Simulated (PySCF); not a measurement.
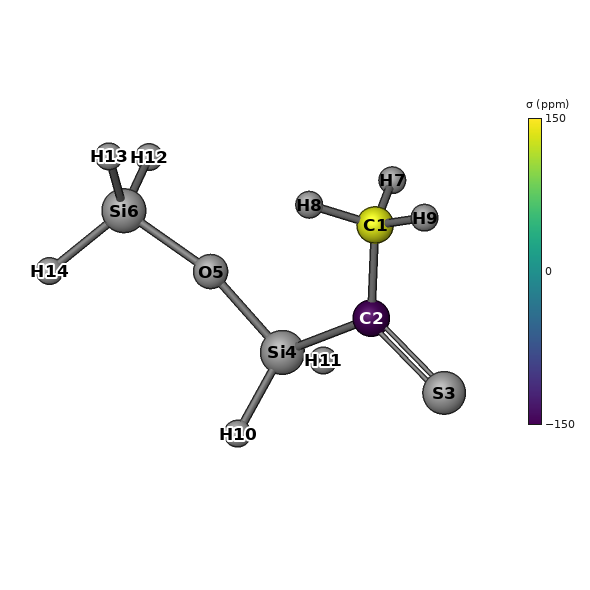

Atoms are coloured by their isotropic NMR shieldings (C only, the others grey). The computed structure is the end point of a GFN2-xTB optimisation. No frequency run is at hand to confirm it as a minimum. Method: GIAO PBE0/pcSseg-1 NMR shielding, non-relativistic, gas phase (PySCF 2.14.0).

List the isotropic NMR shieldings of the C atoms.

```tsv
atom	σ (ppm)
C1	133.5
C2	−146.8
```

The geometry is semi-empirical. Around Si such bond lengths and angles can be off by a tenth of an ångström or more and by several degrees, and values that hang on the shape move with them.

Run time: the PBE0/pcSseg-1 NMR shielding run behind this (14 atoms in its input) took 43 s of wall time on one thread of Arm Neoverse N1, with a peak memory of 0.75 GiB. The host was shared with other jobs.
